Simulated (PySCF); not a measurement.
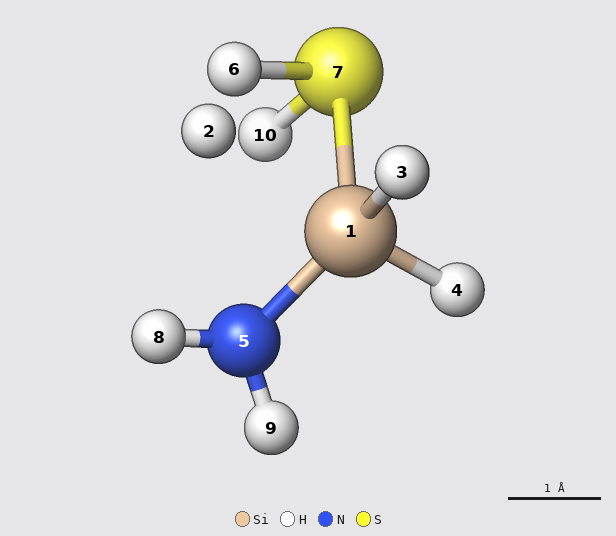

Source: calculation with PySCF.

The atoms are numbered. Geometry: start.

Estimate the angles H3–Si1–N5, H3–Si1–S7, H4–Si1–N5, H4–Si1–S7, N5–Si1–S7, Si1–N5–H8, Si1–N5–H9, Si1–S7–H6, Si1–S7–H10.

```json
{"angle": "H3–Si1–N5", "degrees": "138.8"}
{"angle": "H3–Si1–S7", "degrees": "103.9"}
{"angle": "H4–Si1–N5", "degrees": "98.0"}
{"angle": "H4–Si1–S7", "degrees": "93.8"}
{"angle": "N5–Si1–S7", "degrees": "108.9"}
{"angle": "Si1–N5–H8", "degrees": "121.0"}
{"angle": "Si1–N5–H9", "degrees": "118.7"}
{"angle": "Si1–S7–H6", "degrees": "65.4"}
{"angle": "Si1–S7–H10", "degrees": "93.7"}
```

The PBE0-D4/def2-SVP run behind this (10 atoms in its input) took 71 s (wall time) on 4 threads of Arm Neoverse V2. The host was shared with other jobs.
